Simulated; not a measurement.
# Sr3Sn2O7: single-point calculation (part 1 of 2)

- system: Sr3Sn2O7 (24 atoms in the cell)
- method: DFT PBE, scalar-relativistic, plane waves, PAW, no spin polarisation

The structure was built on a prototype by a generator; it need not be a known phase. Figures and captions count atoms from 1; the log counts them from 0 in places.

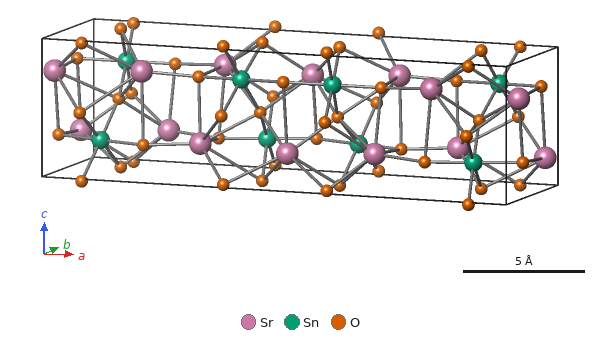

**Figure 1.** The input geometry (ball-and-stick view of the cell 2 times as large as that of the calculation, set on its symmetry axes, seen slightly off an axis).

## Input
```yaml
crystal:
  lattice:
    - [10.4100572071, -2.9099738041, 0.0]
    - [10.4100572071, 2.9099738041, 0.0]
    - [0.0, 0.0, 5.8230574965]
  atoms:
    - { symbol: Sr, position: [0.7551816964, 0.2448183036, 0.7330223589] }
    - { symbol: Sr, position: [0.2448183036, 0.7551816964, 0.2330223589] }
    - { symbol: Sr, position: [0.9480814931, 0.4278153573, 0.7667279008] }
    - { symbol: Sr, position: [0.0519185069, 0.5721846427, 0.2667279008] }
    - { symbol: Sr, position: [0.5721846427, 0.0519185069, 0.7667279008] }
    - { symbol: Sr, position: [0.4278153573, 0.9480814931, 0.2667279008] }
    - { symbol: Sn, position: [0.1524746448, 0.6505768229, 0.7505972108] }
    - { symbol: Sn, position: [0.8475253552, 0.3494231771, 0.2505972108] }
    - { symbol: Sn, position: [0.6505768229, 0.1524746448, 0.2505972108] }
    - { symbol: Sn, position: [0.3494231771, 0.8475253552, 0.7505972108] }
    - { symbol: O, position: [0.3892915328, 0.0041565848, 0.7418785008] }
    - { symbol: O, position: [0.6107084672, 0.9958434152, 0.2418785008] }
    - { symbol: O, position: [0.0041565848, 0.3892915328, 0.2418785008] }
    - { symbol: O, position: [0.9958434152, 0.6107084672, 0.7418785008] }
    - { symbol: O, position: [0.5921625148, 0.631024406, 0.0195325788] }
    - { symbol: O, position: [0.4078374852, 0.368975594, 0.5195325788] }
    - { symbol: O, position: [0.631024406, 0.5921625148, 0.5195325788] }
    - { symbol: O, position: [0.368975594, 0.4078374852, 0.0195325788] }
    - { symbol: O, position: [0.0641577918, 0.1023388026, 0.9815784875] }
    - { symbol: O, position: [0.9358422082, 0.8976611974, 0.4815784875] }
    - { symbol: O, position: [0.3224091059, 0.6775908941, 0.760574322] }
    - { symbol: O, position: [0.6775908941, 0.3224091059, 0.260574322] }
    - { symbol: O, position: [0.8976611974, 0.9358422082, 0.9815784875] }
    - { symbol: O, position: [0.1023388026, 0.0641577918, 0.4815784875] }
basis:
  ecutwfc: 420
  xc_grid: 2
kpoints:
  mp_grid: { grid: [6, 6, 6] }
hamiltonian:
  xc: pbe
scf:
  occupations: { method: fixed }
output:
  forces: true
  stress: true
  eigenvalues: true
  polarization: {}
  write_density: true
  write_potential: true
  elf: true
  volumetric_format: npy
```

Run on 8 threads of Arm Neoverse N1, 60 GiB of memory available, shared host.

Launched with:
```bash
dft run input.yaml --threads 8 --pin off --max-ram 22528MiB --backend cpu --events-out ev --progress --plain --runs-dir out
```

## The program's output
```
Engine: dft, aarch64-unknown-linux-gnu
Pseudopotentials: kind: paw
Pseudopotential: Sr, paw, valence charge 10, recommended cutoff 420 eV (normal), Sr.paw
Pseudopotential: Sn, paw, valence charge 14, recommended cutoff 420 eV (normal), Sn.paw
Pseudopotential: O, paw, valence charge 6, recommended cutoff 420 eV (normal), O.paw
Functional definition: PBE
  parameter kappa = 0.804
  parameter beta = 0.06672455060314922
  exchange = pbe_x(kappa = kappa, mu = beta*pi^2/3)
  correlation = pbe_c(beta = beta)
Crystal: 24 atoms, lattice volume = 352.796 Å³
Basis set: ecut = 420 eV, 6909 PW (Γ), exchange–correlation on 150×150×80 points (8 copies of the dense FFT grid, shifted against one another)
Bands: 124, of which v1, the nominal top of the filled ones, is band 100 counted from 1 (99 counted from 0)
Symmetry: 4 space group operations
Space group: Cmc21 (ITA 36), of the structure as read, at distance tolerance 7.1e-5 Å
k-points: 52 of 216 (time reversal used)
Non-local potential: Sr, projectors of the file, l = 0: 3, l = 1: 2, l = 2: 2
Non-local potential: Sn, projectors of the file, l = 0: 2, l = 1: 2, l = 2: 2, l = 3: 2
Non-local potential: O, projectors of the file, l = 0: 2, l = 1: 2, l = 2: 1
PAW form: soft (Blöchl's): semilocal exchange-correlation on the pseudo side does not see the compensation charge
PAW one-centre angular grid: Sr, 110 points (default); XC on 64 Gauss nodes
PAW one-centre angular grid: Sn, 590 points (default); XC on 64 Gauss nodes
PAW one-centre angular grid: O, 110 points (default); XC on 64 Gauss nodes
Initial density: superposition of atomic densities (neutral atoms: chi_scale 0, normalization atom), corrected by the library's trained network
Initial wavefunctions: pseudopotential atomic-orbital guess
Functional: x = pbe(κ = 0.804, μ = 0.2195149727645171), c = pbe(β = 0.06672455060314922)
SCF iter   1: F=—  HF=-53326.835640 eV  |F-HF|=—  |Δ(HF+E_count)|=         —  Δρ=1.51e-3  dr2=1.22e-2  ethr=1.77e-3  ⟨swp⟩=5.0  Hψ=26060  notcnv=0  defer=1103
preconditioner: auto → Resta (q_TF=auto, 2.482 Å⁻¹)  ε∞=3.5  [insulator: Δε(μ)=2.192 eV  Ē_g=17.205 eV  n_scr=94 (ndim 8)  ℏωp=27.1 eV  f_vac=0.022  ε∞_Penn≈3.5]
SCF iter   2: F=—  HF=-53326.840657 eV  |F-HF|=—  |Δ(HF+E_count)|=   5.02e-3  Δρ=9.94e-4  dr2=2.76e-3  ethr=6.12e-6  ⟨swp⟩=3.4  Hψ=13666  notcnv=0  defer=1144
SCF iter   3: F=—  HF=-53326.840789 eV  |F-HF|=—  |Δ(HF+E_count)|=   1.32e-4  Δρ=3.82e-4  dr2=8.54e-4  ethr=1.38e-6  ⟨swp⟩=2.0  Hψ=9046  notcnv=0  defer=1144
SCF iter   4: F=—  HF=-53326.841036 eV  |F-HF|=—  |Δ(HF+E_count)|=   2.47e-4  Δρ=2.36e-4  dr2=1.73e-4  ethr=4.27e-7  ⟨swp⟩=2.0  Hψ=7798  notcnv=0  defer=1144
SCF iter   5: F=—  HF=-53326.841067 eV  |F-HF|=—  |Δ(HF+E_count)|=   3.07e-5  Δρ=6.82e-5  dr2=1.47e-5  ethr=8.67e-8  ⟨swp⟩=2.1  Hψ=8748  notcnv=0  defer=1124
SCF iter   6: F=—  HF=-53326.841172 eV  |F-HF|=—  |Δ(HF+E_count)|=   1.05e-4  Δρ=2.92e-5  dr2=3.03e-6  ethr=7.37e-9  ⟨swp⟩=2.0  Hψ=9784  notcnv=0  defer=1090
SCF iter   7: F=—  HF=-53326.841174 eV  |F-HF|=—  |Δ(HF+E_count)|=   1.59e-6  Δρ=2.09e-5  dr2=1.27e-6  ethr=1.52e-9  ⟨swp⟩=2.0  Hψ=9378  notcnv=0  defer=1091
SCF iter   8: F=-53326.841174 eV  HF=-53326.841174 eV  |F-HF|=2.28e-8  |Δ(HF+E_count)|=   1.97e-7  Δρ=4.14e-6  dr2=5.33e-8  ethr=5.00e-11  ⟨swp⟩=22.6  Hψ=70918  notcnv=0
SCF 1 converged in 8 iterations: F = -53326.841174 eV  dr2 = 5.33e-8
  greatest PAW one-centre occupation: 0.996 electrons in one spin orbital (limit 2), on the Sn atom at site 9 (counted from 0), in its partial waves of l = 2
```

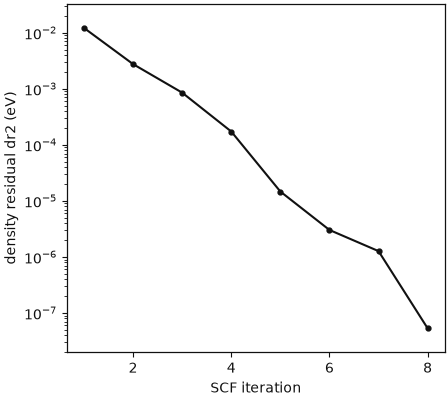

**Figure 2.** Convergence of the self-consistent field: density residual dr2 against the SCF iteration. The residual falls at every step.

```
NSCF: frozen V_eff on 55 k-points
SCF converged after 8 iterations
Free energy (F): -53326.841174 eV
Harris-Foulkes:  -53326.841174 eV  (|F-HF|=2.28e-8)
Internal energy: -53326.841174 eV  (E = F + TS)
E sigma→0 (E₀):  -53326.841174 eV
Fermi energy:    8.289198 eV
--- Per-component energies (eV) ---
  E_band       = -643.441512
  E_kinetic    = 4689.344531
  E_local      = -12742.759703  (includes V_loc(G=0)·N_el)
  E_nonlocal   = 1766.533876
  E_hartree    = 5277.783793
  E_xc         = -3603.097381
  E_vxc        = -2678.836801  (∫ρ·V_xc dr)
  E_paw        = -34970.372661  (= ΣΔE_a)
  E_vpaw       = -2233.317861  (= ΣTr[D̂ρ^β])
  E_aug_tail   = 0.034224  (compensation charges beyond the density's cutoff)
  E_ewald      = -13744.307853
  E_smearing   = -0.000000  (= −TS)
  E_closure    = 0.000000  (closes the sum)
  Σ components = -53326.841174   (vs F -53326.841174, Δ=0.00e0)
--- Forces (eV/Å), atoms counted from 1 ---
  atom   1  Sr     0.00000000    -0.02591745    -0.05339892
  atom   2  Sr     0.00000000     0.02591745    -0.05339892
  atom   3  Sr    -0.12287471     0.00836783     0.03441810
  atom   4  Sr     0.12287471    -0.00836783     0.03441810
  atom   5  Sr     0.12287471     0.00836783     0.03441810
  atom   6  Sr    -0.12287471    -0.00836783     0.03441810
  atom   7  Sn     0.02480303    -0.00899108    -0.00154800
  atom   8  Sn    -0.02480303     0.00899108    -0.00154800
  atom   9  Sn     0.02480303     0.00899108    -0.00154800
  atom  10  Sn    -0.02480303    -0.00899108    -0.00154800
  atom  11  O      0.08516187     0.00103365    -0.03022511
  atom  12  O     -0.08516187    -0.00103365    -0.03022511
  atom  13  O      0.08516187    -0.00103365    -0.03022511
  atom  14  O     -0.08516187     0.00103365    -0.03022511
  atom  15  O      0.09340946     0.04915759     0.05199551
  atom  16  O     -0.09340946    -0.04915759     0.05199551
  atom  17  O      0.09340946    -0.04915759     0.05199551
  atom  18  O     -0.09340946     0.04915759     0.05199551
  atom  19  O     -0.02956261     0.04827195    -0.04970591
  atom  20  O      0.02956261    -0.04827195    -0.04970591
  atom  21  O     -0.00000000     0.00405951     0.04352490
  atom  22  O     -0.00000000    -0.00405951     0.04352490
  atom  23  O      0.02956261     0.04827195    -0.04970591
  atom  24  O     -0.02956261    -0.04827195    -0.04970591
  max |Σ_I F_I| component: 9.68e-6 eV/Å
--- Stress (GPa, compression-positive) ---
       -0.471430      -0.000000       0.000000
       -0.000000       0.708660      -0.000000
        0.000000      -0.000000      -0.580873
  P = ⅓ Tr σ = -0.1145 GPa (-1.145 kbar)
--- Band table (eV; the first three rows and the last of 52) ---
  k-point 0: bands = ["-24.1038", "-24.0689", "-24.0633", "-24.0616", "-24.0589", "-24.0454", "-12.0432", "-12.0393", "-11.9201", "-11.7834", "-11.7469", "-11.5573", "-11.5061", "-11.5055", "-11.3334", "-11.3308", "-11.2982", "-11.2970", "-11.2935", "-11.2865", "-11.2829", "-11.2757", "-11.2731", "-11.2676", "-11.2651", "-11.2582", "-9.1528", "-9.0321", "-8.3943", "-8.3354", "-8.2648", "-8.1653", "-7.8036", "-7.7130", "-7.5979", "-7.4607", "-7.3405", "-7.2242", "-6.7646", "-6.6252", "-6.2233", "-6.1951", "-6.1730", "-6.1081", "-6.1007", "-6.0920", "-6.0583", "-6.0428", "-5.9588", "-5.9495", "-5.9239", "-5.8261", "-5.7505", "-5.6554", "-5.6526", "-5.6211", "-5.5447", "-5.1746", "0.3898", "1.3020", "3.8234", "3.8854", "3.9009", "3.9548", "4.0134", "5.0569", "5.1790", "5.3197", "5.6107", "6.0245", "6.3595", "6.4041", "6.4564", "6.6043", "6.7552", "6.7738", "6.8453", "7.0811", "7.2097", "7.2414", "7.2425", "7.2870", "7.4102", "7.4988", "7.5488", "7.5873", "7.6189", "7.6752", "7.6922", "7.7852", "7.8107", "7.8585", "7.8872", "7.9002", "7.9231", "7.9473", "8.0061", "8.0309", "8.1700", "8.1871", "10.4899", "12.2662", "13.5039", "13.6148", "13.7149", "13.7772", "14.4764", "14.5550", "14.6512", "14.8713", "14.9914", "15.1415", "15.2274", "15.3529", "15.5386", "15.7746", "15.8551", "15.9779", "16.0423", "16.1412", "16.2298", "16.5592", "16.5765", "16.6520"]
```
